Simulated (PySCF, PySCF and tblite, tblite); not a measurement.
**C6H4N2O2: a path driven as rotation about a bond, and NMR exchange**

Aim: the barrier and rate of rotation about a bond in C6H4N2O2 (`C/C(C(=O)C#N)=C(/O)C#N`), and what it does to NMR lines.

Computed with tblite 0.8.0 (tight binding) and PySCF 2.14.0 (DFT, with response routines of our own); each step states its level. Atoms count from 0 throughout.

### 1 The starting structure

14 atoms, charge 0, multiplicity 1; geometry from: force field or distance geometry start.

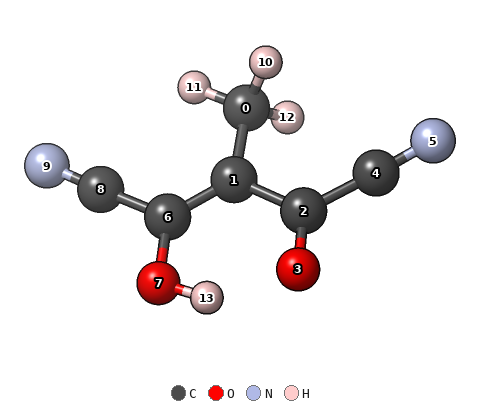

The starting geometry (carbon dark grey, oxygen red, nitrogen light blue, hydrogen pink), atoms numbered.

### 2 GFN2-xTB relaxation, start minimum

The job: settings as JSON, then the geometry in Å.

```
{"job": {"xc": "GFN2-xTB", "basis": "xTB", "kind": "relax"}, "charge": 0, "multiplicity": 1}
C     -0.068700    -1.480100     0.139200
C     -0.049700     0.028500     0.002900
C      1.247000     0.610700    -0.501300
O      1.341700     1.842100    -0.645600
C      2.367200    -0.236800    -0.847900
N      3.240700    -0.949400    -1.125900
C     -1.068600     0.854600     0.322300
O     -1.010600     2.236400     0.204800
C     -2.306900     0.335200     0.823900
N     -3.307400    -0.115000     1.226700
H      0.084800    -1.948500    -0.837400
H     -1.031800    -1.864600     0.521100
H      0.696000    -1.817100     0.841100
H     -0.134400     2.503400    -0.146200
```

On the command line:

```
OMP_NUM_THREADS=1 python ens_run.py task.json out
```

One launch serves the whole session.

The program printed:

```text
step      E/eV     max force
  0    -781.78920    2.941
  1    -781.62381    9.160
  2    -781.95793    1.870
  3    -781.99727    1.305
  4    -782.03349    0.803
  5    -782.04321    1.411
  6    -782.06675    0.657
  7    -782.07384    0.306
  8    -782.07642    0.159
  9    -782.07794    0.159
 10    -782.07994    0.157
 11    -782.08083    0.075
 12    -782.08175    0.088
 13    -782.08263    0.107
 14    -782.08331    0.078
 15    -782.08375    0.047
 16    -782.08409    0.049
 17    -782.08440    0.059
 18    -782.08466    0.052
 19    -782.08489    0.050
 20    -782.08512    0.047
 21    -782.08536    0.065
 22    -782.08558    0.060
 23    -782.08575    0.043
 24    -782.08591    0.035
 25    -782.08610    0.057
 26    -782.08629    0.066
 27    -782.08644    0.042
 28    -782.08652    0.021
 29    -782.08658    0.020
 30    -782.08663    0.031
 31    -782.08668    0.025
 32    -782.08670    0.015
 33    -782.08673    0.015
 34    -782.08674    0.017
 35    -782.08675    0.011
 36    -782.08676    0.006
 37    -782.08676    0.006
 38    -782.08676    0.007
 39    -782.08676    0.004
 40    -782.08676    0.003
```

Gain 0.298 eV; displacement 0.06 Å root mean square.

### 3 Relaxed scan, rotation

The job: settings as JSON, then the geometry in Å.

```
{"job": {"xc": "GFN2-xTB", "basis": "xTB", "coordinate": [["t", [3, 2, 1, 0], 0.25], ["t", [3, 2, 1, 6], 0.25], ["t", [4, 2, 1, 0], 0.25], ["t", [4, 2, 1, 6], 0.25]], "kind": "drive"}, "charge": 0, "multiplicity": 1}
C     -0.064131    -1.453331     0.134356
C      0.002888     0.035842    -0.005629
C      1.217643     0.652788    -0.501088
O      1.375097     1.863322    -0.653041
C      2.287999    -0.273404    -0.823494
N      3.145237    -0.984665    -1.083945
C     -1.045635     0.861823     0.317016
O     -1.038096     2.179562     0.212102
C     -2.264877     0.301881     0.810140
N     -3.241494    -0.145456     1.205100
H      0.105140    -1.935353    -0.828601
H     -1.034765    -1.762688     0.512998
H      0.706925    -1.807690     0.818635
H     -0.152610     2.466897    -0.136716
```

The program printed:

```text
point  coordinate     E/eV
  0    104.400     -782.05295
  1    118.900     -781.95662
  2    133.700     -781.81649
  3    148.900     -781.67356
  4    164.300     -781.56630
  5    179.800     -781.51182
  6    195.400     -781.52383
  7    210.700     -781.59036
  8    225.600     -781.67114
  9    240.400     -781.72967
 10    255.200     -781.76669
 11    269.900     -781.77565
```

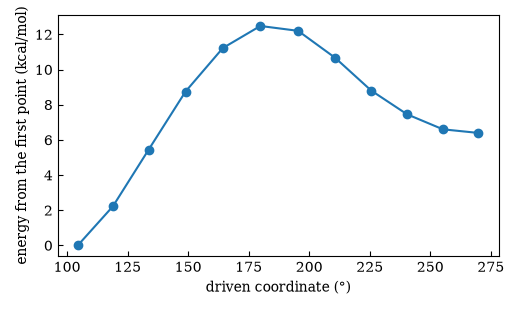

Energy along the scan.

### 4 Nudged elastic band, leg 1

The job, as its differences from that of step 3:

```diff
@@ -1,2 +1,2 @@
-{"job": {"xc": "GFN2-xTB", "basis": "xTB", "coordinate": [["t", [3, 2, 1, 0], 0.25], ["t", [3, 2, 1, 6], 0.25], ["t", [4, 2, 1, 0], 0.25], ["t", [4, 2, 1, 6], 0.25]], "kind": "drive"}, "charge": 0, "multiplicity": 1}
+{"job": {"xc": "GFN2-xTB", "basis": "xTB", "kind": "neb"}, "charge": 0, "multiplicity": 1}
 C     -0.064131    -1.453331     0.134356
```

The program printed:

```text
image   E - E0 / eV
  0       0.0000
  1       0.1112
  2       0.3950
  3       0.5761
  4       0.4885
  5       0.3529
  6       0.3088
```

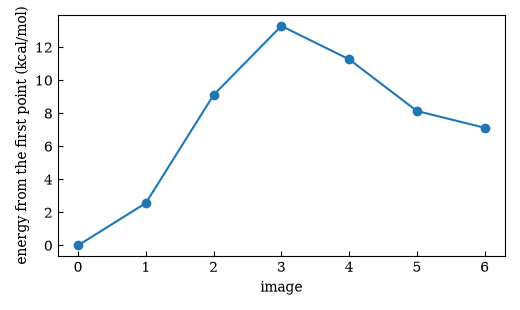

Energy along the band.

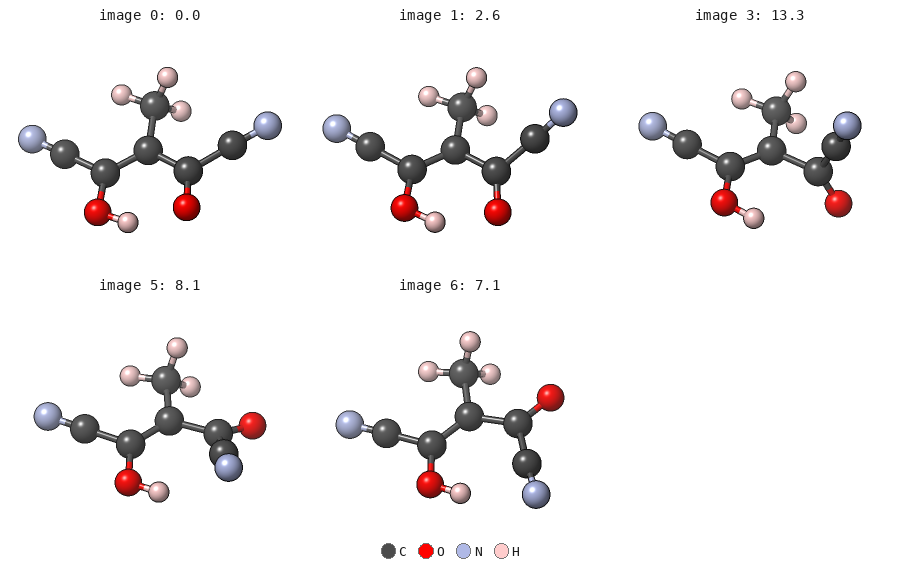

Images along the band, with energies in kcal/mol.

### 5 Saddle search, leg 1

The job: settings as JSON, then the geometry in Å.

```
{"job": {"xc": "GFN2-xTB", "basis": "xTB", "kind": "saddle"}, "charge": 0, "multiplicity": 1}
C      0.031389    -1.449940     0.683285
C      0.083960    -0.025945     0.221357
C      1.476881     0.456725    -0.055817
O      2.222248     0.967655     0.736163
C      1.815836     0.198599    -1.449553
N      1.997324    -0.006983    -2.560991
C     -0.990883     0.763074     0.052872
O     -0.986577     2.060325    -0.343118
C     -2.297802     0.243138     0.285933
N     -3.342112    -0.189400     0.465425
H      0.401030    -2.116481    -0.096997
H     -0.986738    -1.733233     0.935841
H      0.666916    -1.575393     1.560786
H     -0.091472     2.407859    -0.435187
```

The program printed:

```text
step      E/eV     max force
  0    -781.51069   0.0298
  1    -781.50897   0.1197
  2    -781.51034   0.0407
  3    -781.50955   0.0292
  4    -781.50917   0.0589
  5    -781.50928   0.0166
  6    -781.50923   0.0054
  7    -781.50923   0.0000
lowest wavenumbers (cm-1): -73.8 64.4 109.7 123.9 127.7 162.9
```

Point group C1; 1 imaginary mode, 74i cm⁻¹, carried by O3, N5, O7, C0. Steps downhill from it reached both ends.

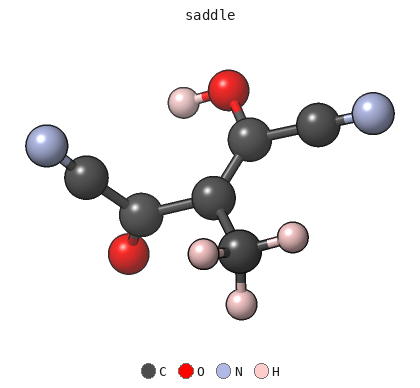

The saddle point.

### 6 Shieldings, start: PBE0/pcSseg-1 in chloroform

The job: settings as JSON, then the geometry in Å.

```
{"job": {"kind": "nmr", "xc": "PBE0", "basis": "pcSseg-1", "solvent": "chloroform", "pop": false}, "charge": 0, "multiplicity": 1}
C     -0.064131    -1.453331     0.134356
C      0.002888     0.035842    -0.005629
C      1.217643     0.652788    -0.501088
O      1.375097     1.863322    -0.653041
C      2.287999    -0.273404    -0.823494
N      3.145237    -0.984665    -1.083945
C     -1.045635     0.861823     0.317016
O     -1.038096     2.179562     0.212102
C     -2.264877     0.301881     0.810140
N     -3.241494    -0.145456     1.205100
H      0.105140    -1.935353    -0.828601
H     -1.034765    -1.762688     0.512998
H      0.706925    -1.807690     0.818635
H     -0.152610     2.466897    -0.136716
```

The program printed:

```text
coarse grid: 13296 points
cycle   1  E = -490.0548099771  dE =  1.882e+00  |g| = 1.012e+00  |ddm| = 3.889e+00
cycle   2  E = -489.3709976500  dE =  6.838e-01  |g| = 2.113e+00  |ddm| = 2.606e+00
cycle   3  E = -490.2503274252  dE = -8.793e-01  |g| = 2.094e-01  |ddm| = 1.955e+00
cycle   4  E = -490.2577579521  dE = -7.431e-03  |g| = 1.046e-01  |ddm| = 2.235e-01
cycle   5  E = -490.2598096438  dE = -2.052e-03  |g| = 2.461e-02  |ddm| = 8.436e-02
cycle   6  E = -490.2599162779  dE = -1.066e-04  |g| = 1.060e-02  |ddm| = 2.625e-02
cycle   7  E = -490.2599386575  dE = -2.238e-05  |g| = 3.317e-03  |ddm| = 9.034e-03
cycle   8  E = -490.2599407288  dE = -2.071e-06  |g| = 1.229e-03  |ddm| = 2.879e-03
final grid: 133136 points
cycle   9  E = -490.3351781753  dE = -2.088e-05  |g| = 1.345e-02  |ddm| = 4.057e-02
cycle  10  E = -490.3350857087  dE =  9.247e-05  |g| = 2.569e-02  |ddm| = 3.138e-02
cycle  11  E = -490.3352124710  dE = -1.268e-04  |g| = 2.381e-03  |ddm| = 2.143e-02
cycle  12  E = -490.3352135185  dE = -1.048e-06  |g| = 6.235e-04  |ddm| = 1.974e-03
cycle  13  E = -490.3352135841  dE = -6.562e-08  |g| = 2.060e-04  |ddm| = 5.615e-04
cycle  14  E = -490.3352135924  dE = -8.274e-09  |g| = 9.945e-05  |ddm| = 2.160e-04
cycle  15  E = -490.3352135944  dE = -1.952e-09  |g| = 3.126e-05  |ddm| = 8.339e-05
cycle  16  E = -490.3352135945  dE = -1.800e-10  |g| = 8.918e-06  |ddm| = 2.873e-05
converged SCF energy = -490.3352135945

GIAO shielding tensors (ppm)
atom      isotropic    diamagn.    paramagn.     s11        s22        s33       span
  0 C      169.874     245.873     -75.999    161.037    164.194    184.391     23.355
  1 C       58.007     269.042    -211.036    -46.967     63.345    157.642    204.610
  2 C        6.794     245.790    -238.995    -98.473     30.928     87.929    186.401
  3 O     -214.258     400.046    -614.305   -649.101   -356.912    363.238   1012.339
  4 C       68.650     261.930    -193.280    -46.906    -37.630    290.486    337.392
  5 N      -48.675     339.600    -388.275   -206.107   -174.907    234.991    441.098
  6 C       30.731     247.426    -216.695    -68.257     62.960     97.488    165.745
  7 O      162.432     388.147    -225.715     10.299    166.011    310.986    300.688
  8 C       67.864     261.039    -193.176    -45.399    -42.747    291.737    337.136
  9 N      -61.751     340.200    -401.951   -207.881   -198.559    221.186    429.067
 10 H       29.110      29.661      -0.551     25.338     26.873     35.119      9.781
 11 H       29.078      30.644      -1.565     24.219     28.955     34.060      9.841
 12 H       29.108      29.657      -0.549     25.345     26.855     35.125      9.780
 13 H       18.459      30.698     -12.239      6.952     17.884     30.542     23.590
```

Wall time 22 s (1 thread of Arm Neoverse V2, shared host); peak memory 1 GiB.

Key values: HOMO -7.94 eV, LUMO -3.59 eV; dipole 0.23 D.

### 7 Shieldings, saddle of leg 1: PBE0/pcSseg-1 in chloroform

The job: settings as JSON, then the geometry in Å.

```
{"job": {"kind": "nmr", "xc": "PBE0", "basis": "pcSseg-1", "solvent": "chloroform", "pop": false}, "charge": 0, "multiplicity": 1}
C      0.026429    -1.459548     0.702242
C      0.086991    -0.042512     0.220612
C      1.480172     0.442321    -0.052664
O      2.241375     0.898788     0.757216
C      1.801326     0.258985    -1.462515
N      1.971363     0.102829    -2.583708
C     -0.983907     0.748075     0.034841
O     -0.972684     2.038920    -0.382185
C     -2.293536     0.248199     0.292617
N     -3.341275    -0.162033     0.501753
H      0.444554    -2.132357    -0.047902
H     -1.000443    -1.751378     0.905193
H      0.616092    -1.565980     1.613405
H     -0.076458     2.375691    -0.498905
```

The program printed:

```text
coarse grid: 13296 points
cycle   1  E = -490.0118257394  dE =  1.856e+00  |g| = 1.046e+00  |ddm| = 3.841e+00
cycle   2  E = -489.2311084776  dE =  7.807e-01  |g| = 2.257e+00  |ddm| = 2.818e+00
cycle   3  E = -490.2224763983  dE = -9.914e-01  |g| = 2.049e-01  |ddm| = 2.078e+00
cycle   4  E = -490.2291088540  dE = -6.632e-03  |g| = 1.139e-01  |ddm| = 2.236e-01
cycle   5  E = -490.2317634846  dE = -2.655e-03  |g| = 3.218e-02  |ddm| = 9.265e-02
cycle   6  E = -490.2319633989  dE = -1.999e-04  |g| = 1.207e-02  |ddm| = 3.317e-02
cycle   7  E = -490.2319909553  dE = -2.756e-05  |g| = 3.987e-03  |ddm| = 9.609e-03
cycle   8  E = -490.2319940536  dE = -3.098e-06  |g| = 1.140e-03  |ddm| = 3.140e-03
final grid: 133136 points
cycle   9  E = -490.3101765895  dE = -1.976e-05  |g| = 1.292e-02  |ddm| = 3.579e-02
cycle  10  E = -490.3100929029  dE =  8.369e-05  |g| = 2.481e-02  |ddm| = 2.951e-02
cycle  11  E = -490.3102074280  dE = -1.145e-04  |g| = 2.473e-03  |ddm| = 2.019e-02
cycle  12  E = -490.3102086629  dE = -1.235e-06  |g| = 4.788e-04  |ddm| = 1.893e-03
cycle  13  E = -490.3102086991  dE = -3.619e-08  |g| = 2.482e-04  |ddm| = 4.399e-04
cycle  14  E = -490.3102087112  dE = -1.205e-08  |g| = 8.785e-05  |ddm| = 2.007e-04
cycle  15  E = -490.3102087127  dE = -1.493e-09  |g| = 1.627e-05  |ddm| = 6.660e-05
cycle  16  E = -490.3102087127  dE = -5.855e-11  |g| = 4.104e-06  |ddm| = 1.747e-05
converged SCF energy = -490.3102087127

GIAO shielding tensors (ppm)
atom      isotropic    diamagn.    paramagn.     s11        s22        s33       span
  0 C      166.841     244.990     -78.149    152.383    162.924    185.217     32.834
  1 C       48.709     268.807    -220.097    -39.815     63.438    122.505    162.320
  2 C        3.510     247.478    -243.968   -111.166     26.755     94.940    206.105
  3 O     -421.458     395.908    -817.367  -1136.149   -498.284    370.058   1506.207
  4 C       68.984     263.537    -194.553    -47.833    -34.411    289.196    337.029
  5 N      -47.917     338.785    -386.702   -213.534   -159.351    229.134    442.668
  6 C       53.937     246.994    -193.057    -36.277     90.539    107.550    143.826
  7 O      213.863     386.453    -172.590    150.549    223.910    267.129    116.580
  8 C       67.265     261.217    -193.952    -45.711    -43.076    290.582    336.293
  9 N      -47.801     341.151    -388.953   -205.309   -176.286    238.191    443.500
 10 H       29.224      28.800       0.423     24.895     27.791     34.985     10.090
 11 H       29.081      30.502      -1.421     24.936     28.816     33.492      8.556
 12 H       29.500      28.242       1.258     25.035     27.282     36.183     11.148
 13 H       26.761      31.706      -4.945     19.386     25.648     35.250     15.864
```

Run time: 29 s. Hardware: 1 thread of Arm Neoverse V2, shared host; peak memory 1 GiB.

This run: HOMO -7.72 eV, LUMO -3.22 eV; dipole 2.71 D.

The fields below are evaluated on a grid from the run's orbitals.

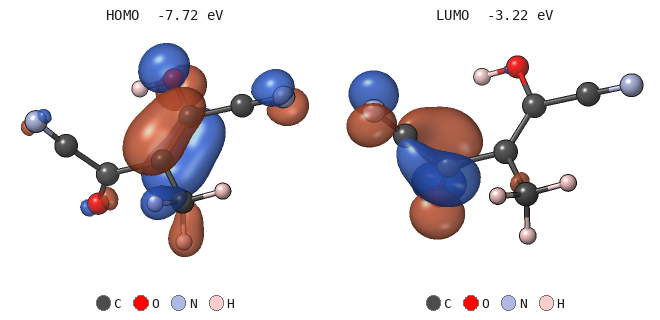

Frontier orbitals at PBE0/pcSseg-1; each surface holds 70 % of the orbital's density, blue and red mark the sign.

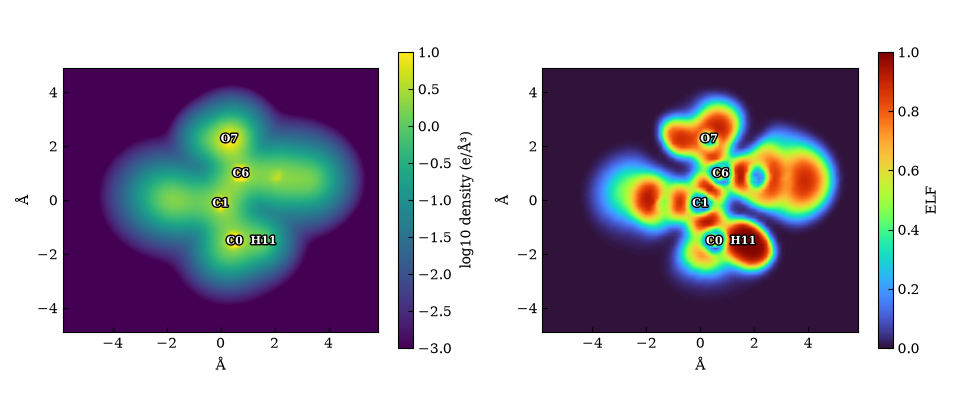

Density (left) and ELF (right) in a plane through or near 5 of the atoms.

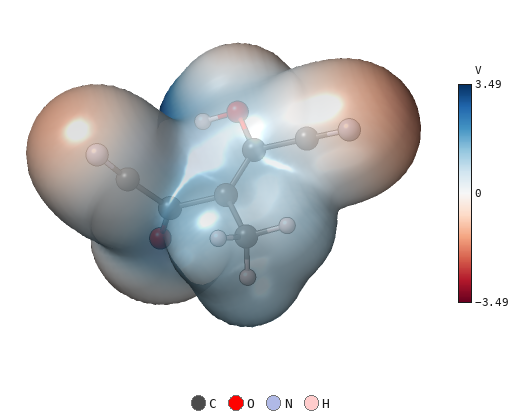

The potential that a unit positive charge feels on the 0.002 e/bohr³ surface, from -1.58 V near N9 to 3.49 V near H13.

### 8 Shieldings, end: PBE0/pcSseg-1 in chloroform

The job: settings as JSON, then the geometry in Å.

```
{"job": {"kind": "nmr", "xc": "PBE0", "basis": "pcSseg-1", "solvent": "chloroform", "pop": false}, "charge": 0, "multiplicity": 1}
C     -0.030752    -1.373823     1.065164
C      0.122094    -0.201425     0.142529
C      1.507375     0.036011    -0.270073
O      2.444805    -0.632518     0.117035
C      1.760834     1.131885    -1.197432
N      2.020579     1.976942    -1.927817
C     -0.953121     0.538345    -0.250728
O     -1.011192     1.604335    -1.056346
C     -2.247970     0.174196     0.237061
N     -3.292743    -0.100642     0.614736
H      0.223560    -2.292424     0.535891
H     -1.040733    -1.454945     1.454093
H      0.671814    -1.278612     1.892295
H     -0.150845     1.876132    -1.411287
```

The program printed:

```text
coarse grid: 13296 points
cycle   1  E = -490.0190731962  dE =  1.892e+00  |g| = 1.058e+00  |ddm| = 3.886e+00
cycle   2  E = -489.1853219150  dE =  8.338e-01  |g| = 2.290e+00  |ddm| = 3.655e+00
cycle   3  E = -490.2365728533  dE = -1.051e+00  |g| = 2.135e-01  |ddm| = 2.849e+00
cycle   4  E = -490.2431389765  dE = -6.566e-03  |g| = 1.249e-01  |ddm| = 2.730e-01
cycle   5  E = -490.2458231374  dE = -2.684e-03  |g| = 3.226e-02  |ddm| = 1.177e-01
cycle   6  E = -490.2460128426  dE = -1.897e-04  |g| = 1.408e-02  |ddm| = 3.095e-02
cycle   7  E = -490.2460543141  dE = -4.147e-05  |g| = 3.941e-03  |ddm| = 1.191e-02
cycle   8  E = -490.2460570296  dE = -2.716e-06  |g| = 1.526e-03  |ddm| = 3.664e-03
final grid: 133136 points
cycle   9  E = -490.3231661230  dE = -1.413e-05  |g| = 1.382e-02  |ddm| = 3.750e-02
cycle  10  E = -490.3230659478  dE =  1.002e-04  |g| = 2.673e-02  |ddm| = 3.689e-02
cycle  11  E = -490.3232023406  dE = -1.364e-04  |g| = 2.487e-03  |ddm| = 2.604e-02
cycle  12  E = -490.3232035236  dE = -1.183e-06  |g| = 5.951e-04  |ddm| = 2.360e-03
cycle  13  E = -490.3232035865  dE = -6.289e-08  |g| = 1.914e-04  |ddm| = 5.608e-04
cycle  14  E = -490.3232035935  dE = -6.994e-09  |g| = 9.484e-05  |ddm| = 2.014e-04
cycle  15  E = -490.3232035952  dE = -1.717e-09  |g| = 2.813e-05  |ddm| = 8.021e-05
cycle  16  E = -490.3232035954  dE = -1.552e-10  |g| = 7.456e-06  |ddm| = 2.807e-05
converged SCF energy = -490.3232035954

GIAO shielding tensors (ppm)
atom      isotropic    diamagn.    paramagn.     s11        s22        s33       span
  0 C      168.589     244.450     -75.862    160.124    163.397    182.245     22.122
  1 C       53.833     266.879    -213.046    -24.594     38.293    147.802    172.396
  2 C       19.758     243.262    -223.504    -89.532     48.769    100.038    189.570
  3 O     -332.628     396.391    -729.019   -967.863   -412.705    382.684   1350.547
  4 C       65.188     265.132    -199.944    -58.829    -33.471    287.864    346.693
  5 N      -35.581     339.130    -374.711   -180.559   -178.719    252.536    433.094
  6 C       37.153     245.595    -208.441    -66.721     76.849    101.332    168.053
  7 O      184.249     387.024    -202.774     76.704    182.684    293.360    216.656
  8 C       66.699     261.925    -195.226    -48.121    -43.657    291.875    339.996
  9 N      -61.331     340.392    -401.723   -206.720   -194.420    217.147    423.867
 10 H       29.447      28.370       1.076     25.784     26.574     35.982     10.198
 11 H       29.278      30.275      -0.998     24.153     29.618     34.062      9.909
 12 H       29.248      28.675       0.573     25.167     27.114     35.462     10.295
 13 H       22.582      33.727     -11.145     13.162     20.507     34.075     20.913
```

It took 22 s on 1 thread of Arm Neoverse V2, shared host; peak memory 0.95 GiB.

This run: HOMO -8.03 eV, LUMO -3.49 eV; dipole 0.83 D.

(Continued in part 2 of 2.)
